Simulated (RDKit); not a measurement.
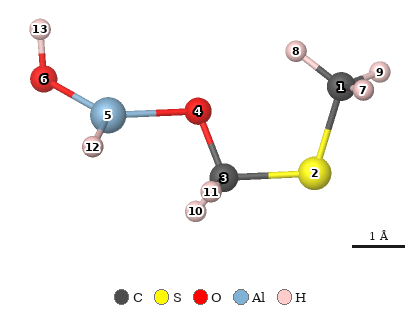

Figure 1. The structure as given in the input (ball-and-stick view, seen at a tilt; atoms are numbered from 1 in the order of the input). Sticks mark near contacts.

## Geometry relaxation of C$_{2}$H$_{7}$AlO$_{2}$S

- system: C$_{2}$H$_{7}$AlO$_{2}$S
- method: UFF (RDKit 2026.09.1)

What the program printed
```
[18:44:56] UFFTYPER: Warning: hybridization set to SP3 for atom 4
[18:44:56] UFFTYPER: Warning: hybridization set to SP3 for atom 4
start   E = 23.51220 kcal/mol
   20   E = 7.26087 kcal/mol
   40   E = 4.10029 kcal/mol
   60   E = 3.40263 kcal/mol
   80   E = 3.23402 kcal/mol
  100   E = 3.17810 kcal/mol
  120   E = 3.16675 kcal/mol
  140   E = 3.16423 kcal/mol
  160   E = 3.16356 kcal/mol
  180   E = 3.16341 kcal/mol
  200   E = 3.16339 kcal/mol
  220   E = 3.16338 kcal/mol
  240   E = 3.16338 kcal/mol
  260   E = 3.16338 kcal/mol
  280   E = 3.16338 kcal/mol
converged
C     -2.54613     0.18056     0.25786
S     -1.74259    -1.41164    -0.11559
C     -0.13196    -0.68642    -0.56497
O      0.47506    -0.15851     0.58702
Al     2.11117     0.59508     0.14602
O      3.63139    -0.43084     0.18091
H     -2.54831     0.82903    -0.64283
H     -2.01769     0.69282     1.08839
H     -3.59523    -0.00795     0.56481
H      0.48924    -1.50439    -0.99348
H     -0.29449     0.09972    -1.33708
H      2.19349     2.13299    -0.27479
H      3.97608    -0.33046     1.10372
energy gained 20.3488 kcal/mol
```

Trajectory as extended XYZ (Å, eV, eV/Å), 14 frames, from step=20 to step=280
```
13
Properties=species:S:1:pos:R:3 step=20 energy=0.31486
C    -2.4816    0.1225    0.4255
S    -1.7716   -1.3633   -0.4146
C    -0.1777   -0.5707   -0.8401
O     0.4207   -0.0476    0.3156
Al    2.1639    0.4718   -0.0038
O     3.5795   -0.4928    0.7624
H    -2.7151    0.9506   -0.2959
H    -1.8005    0.4381    1.2556
H    -3.4697   -0.1446    0.9084
H     0.4424   -1.3971   -1.2969
H    -0.3416    0.2254   -1.6177
H     2.4865    1.8344   -0.8446
H     3.6648   -0.0269    1.6462
13
Properties=species:S:1:pos:R:3 step=40 energy=0.17781
C    -2.5355    0.1282    0.3840
S    -1.7402   -1.3849   -0.2576
C    -0.1579   -0.5963   -0.7325
O     0.4383   -0.0106    0.3975
Al    2.1643    0.5337    0.0135
O     3.6046   -0.5086    0.5241
H    -2.5838    0.9006   -0.4145
H    -1.9642    0.5098    1.2604
H    -3.5672   -0.1325    0.7107
H     0.4844   -1.4082   -1.1707
H    -0.3610    0.1850   -1.4982
H     2.4292    1.9622   -0.6610
H     3.7892   -0.1784    1.4442
13
Properties=species:S:1:pos:R:3 step=60 energy=0.14755
C    -2.5361    0.1499    0.3204
S    -1.7305   -1.4133   -0.1655
C    -0.1484   -0.6396   -0.6374
O     0.4501   -0.0780    0.5041
Al    2.1308    0.5739    0.0759
O     3.6196   -0.4827    0.3447
H    -2.5100    0.8757   -0.5235
H    -2.0213    0.5838    1.2058
H    -3.5941   -0.0574    0.5836
H     0.4943   -1.4400   -1.0730
H    -0.3396    0.1379   -1.4113
H     2.2871    2.0582   -0.4996
H     3.8982   -0.2685    1.2759
13
Properties=species:S:1:pos:R:3 step=80 energy=0.14024
C    -2.5405    0.1675    0.2900
S    -1.7420   -1.4087   -0.1570
C    -0.1375   -0.6679   -0.6041
O     0.4631   -0.1237    0.5441
Al    2.1197    0.5868    0.1080
O     3.6267   -0.4526    0.2623
H    -2.5329    0.8647   -0.5759
H    -2.0151    0.6246    1.1544
H    -3.5928   -0.0262    0.5807
H     0.4915   -1.4847   -1.0253
H    -0.3090    0.1120   -1.3809
H     2.2435    2.1007   -0.3912
H     3.9253   -0.2927    1.1950
13
Properties=species:S:1:pos:R:3 step=100 energy=0.13782
C    -2.5457    0.1769    0.2725
S    -1.7435   -1.4090   -0.1299
C    -0.1348   -0.6808   -0.5828
O     0.4706   -0.1468    0.5670
Al    2.1139    0.5903    0.1304
O     3.6322   -0.4388    0.2148
H    -2.5341    0.8462   -0.6135
H    -2.0215    0.6678    1.1190
H    -3.5987   -0.0159    0.5653
H     0.4901   -1.4996   -1.0074
H    -0.3008    0.1043   -1.3554
H     2.2067    2.1179   -0.3205
H     3.9656   -0.3126    1.1405
13
Properties=species:S:1:pos:R:3 step=120 energy=0.13732
C    -2.5444    0.1784    0.2650
S    -1.7429   -1.4113   -0.1247
C    -0.1329   -0.6841   -0.5732
O     0.4711   -0.1509    0.5780
Al    2.1115    0.5935    0.1383
O     3.6298   -0.4338    0.1959
H    -2.5419    0.8380   -0.6281
H    -2.0175    0.6783    1.1041
H    -3.5951   -0.0096    0.5664
H     0.4910   -1.5025   -0.9989
H    -0.2957    0.1000   -1.3475
H     2.2012    2.1263   -0.2968
H     3.9658   -0.3223    1.1216
13
Properties=species:S:1:pos:R:3 step=140 energy=0.13721
C    -2.5456    0.1796    0.2613
S    -1.7434   -1.4115   -0.1195
C    -0.1331   -0.6855   -0.5694
O     0.4734   -0.1561    0.5824
Al    2.1117    0.5940    0.1429
O     3.6314   -0.4325    0.1891
H    -2.5443    0.8339   -0.6354
H    -2.0183    0.6863    1.0963
H    -3.5958   -0.0092    0.5645
H     0.4890   -1.5032   -0.9967
H    -0.2959    0.1003   -1.3419
H     2.1967    2.1296   -0.2861
H     3.9743   -0.3256    1.1125
13
Properties=species:S:1:pos:R:3 step=160 energy=0.13719
C    -2.5454    0.1804    0.2592
S    -1.7425   -1.4115   -0.1174
C    -0.1320   -0.6862   -0.5667
O     0.4744   -0.1572    0.5853
Al    2.1110    0.5953    0.1445
O     3.6304   -0.4311    0.1837
H    -2.5468    0.8309   -0.6399
H    -2.0174    0.6902    1.0915
H    -3.5947   -0.0086    0.5651
H     0.4895   -1.5044   -0.9943
H    -0.2947    0.0993   -1.3393
H     2.1951    2.1322   -0.2788
H     3.9731   -0.3294    1.1070
13
Properties=species:S:1:pos:R:3 step=180 energy=0.13718
C    -2.5459    0.1804    0.2585
S    -1.7427   -1.4117   -0.1163
C    -0.1321   -0.6862   -0.5658
O     0.4749   -0.1583    0.5863
Al    2.1113    0.5948    0.1454
O     3.6315   -0.4310    0.1826
H    -2.5473    0.8300   -0.6413
H    -2.0179    0.6915    1.0899
H    -3.5953   -0.0081    0.5646
H     0.4891   -1.5042   -0.9943
H    -0.2949    0.1001   -1.3378
H     2.1937    2.1322   -0.2773
H     3.9756   -0.3296    1.1055
13
Properties=species:S:1:pos:R:3 step=200 energy=0.13718
C    -2.5459    0.1805    0.2582
S    -1.7426   -1.4116   -0.1160
C    -0.1320   -0.6864   -0.5653
O     0.4748   -0.1581    0.5866
Al    2.1111    0.5952    0.1456
O     3.6311   -0.4309    0.1815
H    -2.5479    0.8294   -0.6421
H    -2.0176    0.6923    1.0890
H    -3.5951   -0.0081    0.5649
H     0.4893   -1.5044   -0.9936
H    -0.2945    0.0996   -1.3376
H     2.1938    2.1329   -0.2756
H     3.9753   -0.3303    1.1045
13
Properties=species:S:1:pos:R:3 step=220 energy=0.13718
C    -2.5461    0.1805    0.2580
S    -1.7426   -1.4116   -0.1157
C    -0.1320   -0.6864   -0.5652
O     0.4750   -0.1584    0.5868
Al    2.1112    0.5950    0.1459
O     3.6314   -0.4309    0.1813
H    -2.5481    0.8293   -0.6425
H    -2.0177    0.6925    1.0888
H    -3.5952   -0.0080    0.5647
H     0.4892   -1.5043   -0.9937
H    -0.2946    0.0998   -1.3373
H     2.1935    2.1328   -0.2754
H     3.9760   -0.3303    1.1041
13
Properties=species:S:1:pos:R:3 step=240 energy=0.13718
C    -2.5461    0.1805    0.2579
S    -1.7426   -1.4116   -0.1157
C    -0.1320   -0.6864   -0.5651
O     0.4750   -0.1584    0.5869
Al    2.1111    0.5951    0.1459
O     3.6313   -0.4309    0.1810
H    -2.5482    0.8291   -0.6427
H    -2.0177    0.6927    1.0885
H    -3.5952   -0.0080    0.5648
H     0.4893   -1.5044   -0.9935
H    -0.2945    0.0997   -1.3372
H     2.1936    2.1330   -0.2750
H     3.9759   -0.3304    1.1039
13
Properties=species:S:1:pos:R:3 step=260 energy=0.13718
C    -2.5461    0.1806    0.2579
S    -1.7426   -1.4117   -0.1156
C    -0.1320   -0.6864   -0.5650
O     0.4751   -0.1585    0.5870
Al    2.1112    0.5951    0.1460
O     3.6314   -0.4308    0.1809
H    -2.5483    0.8290   -0.6428
H    -2.0177    0.6928    1.0884
H    -3.5952   -0.0080    0.5648
H     0.4892   -1.5044   -0.9935
H    -0.2945    0.0997   -1.3371
H     2.1935    2.1330   -0.2748
H     3.9761   -0.3305    1.1037
13
Properties=species:S:1:pos:R:3 step=280 energy=0.13718
C    -2.5461    0.1806    0.2579
S    -1.7426   -1.4116   -0.1156
C    -0.1320   -0.6864   -0.5650
O     0.4751   -0.1585    0.5870
Al    2.1112    0.5951    0.1460
O     3.6314   -0.4308    0.1809
H    -2.5483    0.8290   -0.6428
H    -2.0177    0.6928    1.0884
H    -3.5952   -0.0080    0.5648
H     0.4892   -1.5044   -0.9935
H    -0.2945    0.0997   -1.3371
H     2.1935    2.1330   -0.2748
H     3.9761   -0.3305    1.1037
```

This output came from the following input.

The input (ff.py)
```python
import json
import numpy as np
from rdkit import Chem
from rdkit.Chem import AllChem

m = Chem.AddHs(Chem.MolFromSmiles('CSC[O][AlH][OH]'))
params = AllChem.ETKDGv3()
params.randomSeed = 5369
AllChem.EmbedMolecule(m, params)
symbols = [a.GetSymbol() for a in m.GetAtoms()]
start = m.GetConformer().GetPositions().copy()

ff = AllChem.UFFGetMoleculeForceField(m)
e0 = ff.CalcEnergy()
print(f"start   E = {e0:.5f} kcal/mol")
path, flag, n = [], 1, 0
while flag and n < 500:
    flag = ff.Minimize(maxIts=20, forceTol=0.0001)
    n += 20
    path.append((n, ff.CalcEnergy(), m.GetConformer().GetPositions().tolist()))
    print(f"{n:5d}   E = {path[-1][1]:.5f} kcal/mol")
print("converged" if flag == 0 else "iteration limit reached")
final = m.GetConformer().GetPositions()
for a, p in zip(symbols, final):
    print(f"{a:<2} {p[0]:11.5f} {p[1]:11.5f} {p[2]:11.5f}")
print(f"energy gained {e0 - path[-1][1]:.4f} kcal/mol")
json.dump(dict(symbols=symbols, start=start.tolist(), start_energy=e0, energy=path[-1][1], final=final.tolist(), path=path, success=flag == 0), open("results.json", "w"))
```

Launch command:
```bash
python ff.py
```

Results in brief

```csv
quantity,value
outcome,converged
total energy,0.005041 hartree
hardware,"1 thread of Intel Xeon (Sapphire Rapids), 64 GiB of memory available, shared host"
peak memory,0.08 GiB
```

Cost: the RDKit run behind this (13 atoms in its input) took 0.2 s on one thread of Intel Xeon Platinum 8488C (Sapphire Rapids). The machine was shared with other jobs, which can slow a run.
